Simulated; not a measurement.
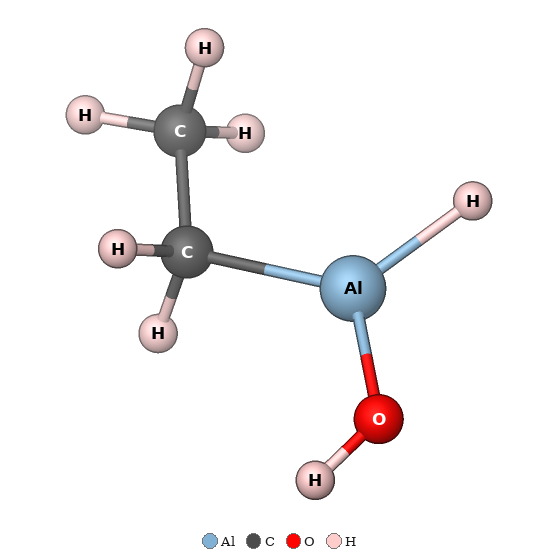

Depth is shown by fading: the farther an atom, the more it takes the colour of the background. Computed geometry: PBE0-D4/def2-TZVP optimisation.

### Which symmetry elements does this geometry have?

It has 1 mirror plane, so the point group is Cs. The group has 2 operations. The geometry is achiral, and symmetry allows a dipole moment.

Time and hardware: the PBE0-D4/def2-TZVP run behind this (11 atoms in its input) took 2.4 min of wall time on 4 threads of AMD EPYC. The host was shared, and the program was a development build.
